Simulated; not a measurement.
# Run report: Ga18Zn30N18O30, geometry relaxation (part 1 of 3)

The run: geometry relaxation of Ga18Zn30N18O30 (96 atoms in the cell). Method and program: DFT, PBEsol, PAW, plane waves.

The structure was built on a prototype by a generator; it need not be a known phase.

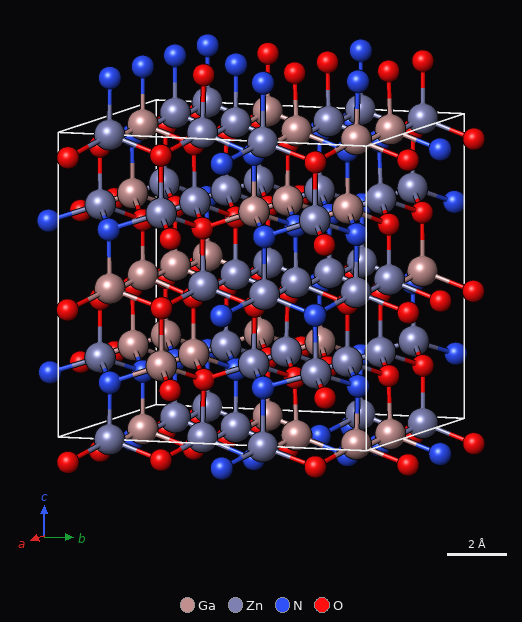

**Figure 1.** The input geometry (ball-and-stick view of the cell of the calculation, seen slightly off an axis; bonded neighbours outside the cell are drawn too).

## Summary

| quantity | value |
| --- | --- |
| outcome | converged |
| space group (tolerance 0.01 Å) | P1 (1) |
| electrons treated | 864 |
| free energy | −189467.2818 eV |
| Fermi energy | 9.312 eV |
| pressure | 0.00 GPa |
| largest force (length of the vector) at the end | 0.006 eV/Å |
| final cell | a = 9.672 Å, b = 11.180 Å, c = 10.462 Å, α = 90.00°, β = 90.00°, γ = 90.00° |
| hardware | 1 × NVIDIA H100 80GB HBM3, 4 threads of AMD EPYC, 45 GiB of memory available, shared host |
| wall time | 48 s (CPU time 57 s) |
| peak memory | 1.6 GiB |

## Notes

The k-point mesh is coarse for a cell of this size, so the results may not be converged.

## The input
```yaml
crystal:
  lattice:
    - [9.635989, 0.000000, 0.000000]
    - [0.000000, 11.126682, 0.000000]
    - [0.000000, 0.000000, 10.407073]
  atoms:
    - { symbol: Ga, position: [0.165438, 0.084523, 0.250100] }
    - { symbol: Ga, position: [0.997968, 0.333890, 0.248630] }
    - { symbol: Ga, position: [0.500871, 0.085283, 0.252008] }
    - { symbol: Ga, position: [0.496635, 0.081667, 0.750156] }
    - { symbol: Ga, position: [0.165661, 0.585881, 0.249110] }
    - { symbol: Ga, position: [0.666938, 0.333942, 0.252237] }
    - { symbol: Ga, position: [0.498587, 0.585006, 0.748740] }
    - { symbol: Ga, position: [0.833545, 0.582495, 0.748395] }
    - { symbol: Ga, position: [0.665694, 0.833644, 0.752100] }
    - { symbol: Ga, position: [0.002927, 0.168325, 0.495180] }
    - { symbol: Ga, position: [0.334033, 0.167820, 0.499369] }
    - { symbol: Ga, position: [0.164995, 0.414562, 0.999036] }
    - { symbol: Ga, position: [0.662668, 0.167539, 0.503050] }
    - { symbol: Ga, position: [0.667683, 0.168848, 0.998176] }
    - { symbol: Ga, position: [0.164461, 0.916930, 0.497022] }
    - { symbol: Ga, position: [0.667738, 0.667919, 0.000259] }
    - { symbol: Ga, position: [0.497856, 0.918535, 0.997678] }
    - { symbol: Ga, position: [0.832823, 0.913773, 0.000145] }
    - { symbol: Zn, position: [0.166614, 0.079685, 0.749444] }
    - { symbol: Zn, position: [0.000223, 0.333821, 0.749236] }
    - { symbol: Zn, position: [0.332522, 0.332645, 0.243889] }
    - { symbol: Zn, position: [0.331407, 0.332871, 0.752819] }
    - { symbol: Zn, position: [0.168884, 0.584623, 0.748285] }
    - { symbol: Zn, position: [0.000770, 0.836530, 0.246398] }
    - { symbol: Zn, position: [0.001576, 0.832932, 0.748818] }
    - { symbol: Zn, position: [0.830233, 0.081756, 0.246850] }
    - { symbol: Zn, position: [0.833701, 0.083786, 0.749282] }
    - { symbol: Zn, position: [0.664443, 0.337211, 0.751030] }
    - { symbol: Zn, position: [0.496883, 0.580041, 0.252427] }
    - { symbol: Zn, position: [0.334836, 0.834416, 0.245508] }
    - { symbol: Zn, position: [0.338098, 0.837390, 0.749786] }
    - { symbol: Zn, position: [0.834068, 0.581418, 0.248497] }
    - { symbol: Zn, position: [0.669103, 0.832849, 0.249501] }
    - { symbol: Zn, position: [0.999528, 0.166390, 0.999613] }
    - { symbol: Zn, position: [0.332810, 0.167592, 0.000651] }
    - { symbol: Zn, position: [0.168179, 0.417749, 0.500776] }
    - { symbol: Zn, position: [0.997688, 0.667581, 0.497643] }
    - { symbol: Zn, position: [0.000701, 0.663947, 0.997943] }
    - { symbol: Zn, position: [0.504749, 0.418403, 0.499349] }
    - { symbol: Zn, position: [0.504930, 0.418414, 0.998770] }
    - { symbol: Zn, position: [0.333362, 0.668124, 0.497341] }
    - { symbol: Zn, position: [0.334006, 0.666097, 0.995272] }
    - { symbol: Zn, position: [0.168756, 0.919242, 0.998112] }
    - { symbol: Zn, position: [0.832809, 0.417648, 0.496857] }
    - { symbol: Zn, position: [0.833254, 0.414722, 0.999713] }
    - { symbol: Zn, position: [0.664912, 0.665312, 0.501772] }
    - { symbol: Zn, position: [0.498557, 0.915495, 0.504550] }
    - { symbol: Zn, position: [0.832853, 0.913006, 0.498489] }
    - { symbol: N, position: [0.000184, 0.167534, 0.186435] }
    - { symbol: N, position: [0.001571, 0.164102, 0.688584] }
    - { symbol: N, position: [0.334857, 0.167658, 0.189070] }
    - { symbol: N, position: [0.002599, 0.665341, 0.192320] }
    - { symbol: N, position: [0.000353, 0.668732, 0.687899] }
    - { symbol: N, position: [0.665790, 0.168108, 0.187908] }
    - { symbol: N, position: [0.498070, 0.417698, 0.188043] }
    - { symbol: N, position: [0.335244, 0.668745, 0.688697] }
    - { symbol: N, position: [0.666993, 0.664120, 0.687650] }
    - { symbol: N, position: [0.832302, 0.919722, 0.190753] }
    - { symbol: N, position: [0.836230, 0.916213, 0.689061] }
    - { symbol: N, position: [0.503163, 0.081651, 0.939949] }
    - { symbol: N, position: [0.166164, 0.581595, 0.441505] }
    - { symbol: N, position: [0.168432, 0.584154, 0.941012] }
    - { symbol: N, position: [0.997454, 0.832307, 0.437045] }
    - { symbol: N, position: [0.331667, 0.828995, 0.938951] }
    - { symbol: N, position: [0.831512, 0.581016, 0.936056] }
    - { symbol: N, position: [0.666975, 0.833067, 0.942417] }
    - { symbol: O, position: [0.331461, 0.167788, 0.692587] }
    - { symbol: O, position: [0.167225, 0.416407, 0.188949] }
    - { symbol: O, position: [0.169109, 0.417358, 0.687079] }
    - { symbol: O, position: [0.669918, 0.169125, 0.685341] }
    - { symbol: O, position: [0.496393, 0.415899, 0.686651] }
    - { symbol: O, position: [0.332207, 0.661961, 0.188984] }
    - { symbol: O, position: [0.166048, 0.918679, 0.187078] }
    - { symbol: O, position: [0.162309, 0.915223, 0.689031] }
    - { symbol: O, position: [0.830361, 0.418170, 0.189307] }
    - { symbol: O, position: [0.832402, 0.413980, 0.686066] }
    - { symbol: O, position: [0.663729, 0.660584, 0.189052] }
    - { symbol: O, position: [0.500238, 0.913641, 0.188936] }
    - { symbol: O, position: [0.499082, 0.913567, 0.686024] }
    - { symbol: O, position: [0.167207, 0.083099, 0.438633] }
    - { symbol: O, position: [0.166654, 0.084475, 0.938298] }
    - { symbol: O, position: [0.999637, 0.334883, 0.438463] }
    - { symbol: O, position: [0.999727, 0.333117, 0.939304] }
    - { symbol: O, position: [0.500720, 0.082115, 0.442169] }
    - { symbol: O, position: [0.334983, 0.335161, 0.436326] }
    - { symbol: O, position: [0.333961, 0.333034, 0.938084] }
    - { symbol: O, position: [0.001733, 0.834843, 0.939949] }
    - { symbol: O, position: [0.831976, 0.082717, 0.438964] }
    - { symbol: O, position: [0.833533, 0.082518, 0.939862] }
    - { symbol: O, position: [0.663941, 0.331549, 0.438260] }
    - { symbol: O, position: [0.669707, 0.334655, 0.940974] }
    - { symbol: O, position: [0.498593, 0.585617, 0.439100] }
    - { symbol: O, position: [0.498755, 0.586052, 0.935041] }
    - { symbol: O, position: [0.332271, 0.833790, 0.439343] }
    - { symbol: O, position: [0.834375, 0.585127, 0.437464] }
    - { symbol: O, position: [0.671443, 0.834458, 0.440654] }
  symmetry: { detect: false }
kpoints:
  mp_grid: { grid: [1, 1, 1], shift: [0.25, 0.25, 0.25] }
hamiltonian:
  xc: pbesol
scf:
  occupations: { method: fermi_dirac, width: 0.01 }
relax:
  f_tol: 0.03
  max_steps: 80
  escape_saddle: false
  adjacent_minimum: "off"
  cell: { fix: [alpha, beta, gamma] }
output:
  forces: true
  eigenvalues: true
  populations: true
```

Launched with:
```bash
dft run in.yaml --threads 4 --pin off --max-ram 42750MiB --runs-dir r --events-out ev --progress --plain --backend cuda --devices 0, --max-vram 37GiB
```

## The program's output
```
Pseudopotentials: kind: paw
Functional definition: PBEsol
  exchange = pbesol_x
  correlation = pbesol_c
Crystal: 96 atoms, lattice volume = 1115.811 Å³
Basis set: ecut = 420 eV, 21811 PW (Γ), exchange–correlation on 144×150×144 points (8 copies of the dense FFT grid, shifted against one another)
Bands: 528, of which v1, the nominal top of the filled ones, is band 432 counted from 1 (431 counted from 0)
Symmetry: 1 space group operations
k-points: 1
Non-local potential: Ga, projectors of the file, l = 0: 2, l = 1: 2, l = 2: 3, l = 3: 1
Non-local potential: Zn, projectors of the file, l = 0: 2, l = 1: 2, l = 2: 3, l = 3: 1
Non-local potential: N, projectors of the file, l = 0: 2, l = 1: 2, l = 2: 1
Non-local potential: O, projectors of the file, l = 0: 2, l = 1: 2, l = 2: 1
PAW form: soft (Blöchl's): semilocal exchange-correlation on the pseudo side does not see the compensation charge
PAW frozen core: Ga, regenerated for the run's functional, and the local potential with it (the file was generated under x = pbe(κ = 0.804, μ = 0.2195149727645171), c = pbe(β = 0.06672455060314922))
PAW frozen core: Zn, regenerated for the run's functional, and the local potential with it (the file was generated under x = pbe(κ = 0.804, μ = 0.2195149727645171), c = pbe(β = 0.06672455060314922))
PAW frozen core: N, regenerated for the run's functional, and the local potential with it (the file was generated under x = pbe(κ = 0.804, μ = 0.2195149727645171), c = pbe(β = 0.06672455060314922))
PAW frozen core: O, regenerated for the run's functional, and the local potential with it (the file was generated under x = pbe(κ = 0.804, μ = 0.2195149727645171), c = pbe(β = 0.06672455060314922))
PAW one-centre angular grid: Ga, 590 points (default); XC on 64 Gauss nodes
PAW one-centre angular grid: Zn, 590 points (default); XC on 64 Gauss nodes
PAW one-centre angular grid: N, 110 points (default); XC on 64 Gauss nodes
PAW one-centre angular grid: O, 110 points (default); XC on 64 Gauss nodes
Initial density: superposition of atomic densities (neutral atoms: chi_scale 0, normalization atom), corrected by the library's trained network
Initial wavefunctions: pseudopotential atomic-orbital guess
Functional: x = pbesol(κ = 0.804, μ = 0.12345679012345678), c = pbesol(β = 0.046)
SCF iter   1: F=—  HF=-189459.551774 eV  |F-HF|=—  |Δ(HF+E_count)|=         —  Δρ=1.57e-2  dr2=2.62e0  ethr=1.77e-3  ⟨swp⟩=7.0  Hψ=2193  notcnv=0
preconditioner: auto → Resta (q_TF=auto, 2.614 Å⁻¹)  ε∞=6.5  [insulator: Δε(μ)=0.170 eV  Ē_g=13.883 eV  σ=0.010 eV  W_gap=1.00  n_scr=336 (ndim 8)  ℏωp=32.7 eV  f_vac=0.016  D(μ)=0.08/eV (n_scr^D=0)  ε∞_Penn≈6.5]
SCF iter   2: F=—  HF=-189458.956751 eV  |F-HF|=—  |Δ(HF+E_count)|=   5.95e-1  Δρ=5.45e-3  dr2=5.71e-1  ethr=3.03e-4  ⟨swp⟩=3.0  Hψ=1046  notcnv=0  defer=90
preconditioner: auto → LDOS  [insulator: Δε(μ)=0.103 eV  Ē_g=13.911 eV  σ=0.010 eV  W_gap=0.99  n_scr=336 (ndim 8)  ℏωp=32.7 eV  f_vac=0.015  D(μ)=2.28/eV (n_scr^D=4)  ε∞_Penn≈6.5  β→1.0]
SCF iter   3: F=—  HF=-189459.041499 eV  |F-HF|=—  |Δ(HF+E_count)|=   8.47e-2  Δρ=8.31e-3  dr2=1.79e0  ethr=6.61e-5  ⟨swp⟩=3.0  Hψ=782  notcnv=0  defer=90  recentre
SCF iter   4: F=—  HF=-189458.907289 eV  |F-HF|=—  |Δ(HF+E_count)|=   1.34e-1  Δρ=1.78e-3  dr2=7.12e-2  ethr=6.61e-5  ⟨swp⟩=2.0  Hψ=783  notcnv=0  defer=90
SCF iter   5: F=—  HF=-189458.897667 eV  |F-HF|=—  |Δ(HF+E_count)|=   9.62e-3  Δρ=5.13e-4  dr2=2.47e-3  ethr=8.24e-6  ⟨swp⟩=2.0  Hψ=613  notcnv=0  defer=90
SCF iter   6: F=—  HF=-189458.899081 eV  |F-HF|=—  |Δ(HF+E_count)|=   1.41e-3  Δρ=2.34e-4  dr2=8.26e-4  ethr=2.86e-7  ⟨swp⟩=2.0  Hψ=863  notcnv=0  defer=90
SCF iter   7: F=—  HF=-189458.897334 eV  |F-HF|=—  |Δ(HF+E_count)|=   1.75e-3  Δρ=9.07e-5  dr2=1.13e-4  ethr=9.56e-8  ⟨swp⟩=2.0  Hψ=863  notcnv=0  defer=90
SCF iter   8: F=—  HF=-189458.900482 eV  |F-HF|=—  |Δ(HF+E_count)|=   3.15e-3  Δρ=4.89e-5  dr2=3.09e-5  ethr=1.30e-8  ⟨swp⟩=2.0  Hψ=863  notcnv=0  defer=90
SCF iter   9: F=—  HF=-189458.900529 eV  |F-HF|=—  |Δ(HF+E_count)|=   4.69e-5  Δρ=2.43e-5  dr2=7.53e-6  ethr=3.58e-9  ⟨swp⟩=2.0  Hψ=864  notcnv=0  defer=90
SCF iter  10: F=—  HF=-189458.900528 eV  |F-HF|=—  |Δ(HF+E_count)|=   8.31e-7  Δρ=1.28e-5  dr2=2.05e-6  ethr=8.71e-10  ⟨swp⟩=2.0  Hψ=865  notcnv=0  defer=90
SCF iter  11: F=—  HF=-189458.900528 eV  |F-HF|=—  |Δ(HF+E_count)|=   3.03e-7  Δρ=6.09e-6  dr2=4.19e-7  ethr=2.37e-10  ⟨swp⟩=2.0  Hψ=865  notcnv=0  defer=90
SCF iter  12: F=—  HF=-189458.900528 eV  |F-HF|=—  |Δ(HF+E_count)|=   3.87e-8  Δρ=3.37e-6  dr2=1.28e-7  ethr=1.16e-11  ⟨swp⟩=10.0  Hψ=2470  notcnv=0
SCF iter  13: F=-189458.900528 eV  HF=-189458.900528 eV  |F-HF|=2.33e-8  |Δ(HF+E_count)|=   4.10e-9  Δρ=1.60e-6  dr2=2.91e-8  ethr=1.16e-11  ⟨swp⟩=3.0  Hψ=1389  notcnv=0
SCF 1 converged in 13 iterations: F = -189458.900528 eV  dr2 = 2.91e-8
  greatest PAW one-centre occupation: 0.996 electrons in one spin orbital (limit 2), on the Ga atom at site 14 (counted from 0), in its partial waves of l = 2
relax step   1: F+E_penalty+E_count = -189458.90052810 eV  Δ(F+E_penalty+E_count) = +0.000e0 eV  max|allowed force component| = 2.977e0 eV/Å  Δτ_max = 0.0000 Å  P = +1.555 GPa  Ω = 1115.811 Å³  fix = [alpha, beta, gamma]  reactions: alpha +0.062, beta -0.093, gamma -0.156 GPa/rad  (13 SCF iters, dr2 threshold 1.00e-7 eV, accepted)
Crystal: 96 atoms, lattice volume = 1120.682 Å³
Basis set: ecut = 420 eV, 21935 PW (Γ), exchange–correlation on 144×150×144 points (8 copies of the dense FFT grid, shifted against one another)
Initial density: handed on by an earlier stage of this run
Initial wavefunctions: those handed on with the density
iter 1 solved again at ethr=3.33e-4 eV; its pass at ethr=3.10e-3 eV (dr2=2.88e0 eV) is discarded
SCF iter   1: F=—  HF=-189464.265431 eV  |F-HF|=—  |Δ(HF+E_count)|=         —  Δρ=1.43e-2  dr2=2.90e0  ethr=3.33e-4  ⟨swp⟩=3.0  Hψ=2364  notcnv=0
preconditioner: auto → Resta (q_TF=auto, 2.613 Å⁻¹)  ε∞=6.5  [insulator: Δε(μ)=0.464 eV  Ē_g=13.957 eV  σ=0.010 eV  W_gap=1.00  n_scr=336 (ndim 8)  ℏωp=32.6 eV  f_vac=0.014  D(μ)=0.00/eV (n_scr^D=0)  ε∞_Penn≈6.5]
SCF iter   2: F=—  HF=-189463.889674 eV  |F-HF|=—  |Δ(HF+E_count)|=   3.76e-1  Δρ=8.62e-3  dr2=8.46e-1  ethr=3.33e-4  ⟨swp⟩=6.0  Hψ=938  notcnv=0
SCF iter   3: F=—  HF=-189463.829527 eV  |F-HF|=—  |Δ(HF+E_count)|=   6.01e-2  Δρ=5.05e-3  dr2=4.43e-1  ethr=9.79e-5  ⟨swp⟩=2.0  Hψ=953  notcnv=0  defer=91
SCF iter   4: F=—  HF=-189463.791716 eV  |F-HF|=—  |Δ(HF+E_count)|=   3.78e-2  Δρ=2.23e-3  dr2=6.73e-2  ethr=5.13e-5  ⟨swp⟩=2.0  Hψ=466  notcnv=0  defer=91
relax step   2: F+E_penalty+E_count = -189463.78688869 eV  Δ(F+E_penalty+E_count) = -4.886e0 eV  max|allowed force component| = 1.760e0 eV/Å  Δτ_max = 0.1012 Å  P = +0.476 GPa  Ω = 1120.682 Å³  energy of the carried Pulay correction = -2.015e-2 eV  fix = [alpha, beta, gamma]  reactions: alpha +0.174, beta -0.047, gamma -0.081 GPa/rad  (10 SCF iters, dr2 threshold 9.60e-6 eV, accepted)
Crystal: 96 atoms, lattice volume = 1144.943 Å³
Basis set: ecut = 420 eV, 22399 PW (Γ), exchange–correlation on 144×150×144 points (8 copies of the dense FFT grid, shifted against one another)
preconditioner: auto → Resta (q_TF=auto, 2.603 Å⁻¹)  ε∞=6.4  [insulator: Δε(μ)=1.357 eV  Ē_g=13.897 eV  σ=0.010 eV  W_gap=1.00  n_scr=336 (ndim 8)  ℏωp=32.3 eV  f_vac=0.020  D(μ)=0.00/eV (n_scr^D=0)  ε∞_Penn≈6.4]
relax step   3: F+E_penalty+E_count = -189466.43888763 eV  Δ(F+E_penalty+E_count) = -2.652e0 eV  max|allowed force component| = 9.057e-1 eV/Å  Δτ_max = 0.2000 Å  P = -1.740 GPa  Ω = 1144.943 Å³  energy of the carried Pulay correction = -1.192e-1 eV  fix = [alpha, beta, gamma]  reactions: alpha -0.031, beta +0.089, gamma -0.043 GPa/rad  (9 SCF iters, dr2 threshold 9.60e-6 eV, accepted)
Crystal: 96 atoms, lattice volume = 1123.794 Å³
Basis set: ecut = 420 eV, 21999 PW (Γ), exchange–correlation on 144×150×144 points (8 copies of the dense FFT grid, shifted against one another)
preconditioner: auto → Resta (q_TF=auto, 2.611 Å⁻¹)  ε∞=6.4  [insulator: Δε(μ)=0.552 eV  Ē_g=14.019 eV  σ=0.010 eV  W_gap=1.00  n_scr=336 (ndim 8)  ℏωp=32.6 eV  f_vac=0.015  D(μ)=0.00/eV (n_scr^D=0)  ε∞_Penn≈6.4]
relax step   4: F+E_penalty+E_count = -189466.81794315 eV  Δ(F+E_penalty+E_count) = -3.791e-1 eV  max|allowed force component| = 7.795e-1 eV/Å  Δτ_max = 0.1634 Å  P = +0.804 GPa  Ω = 1123.794 Å³  energy of the carried Pulay correction = -3.297e-2 eV  fix = [alpha, beta, gamma]  reactions: alpha +0.150, beta +0.026, gamma -0.020 GPa/rad  (8 SCF iters, dr2 threshold 9.60e-6 eV, accepted)
```
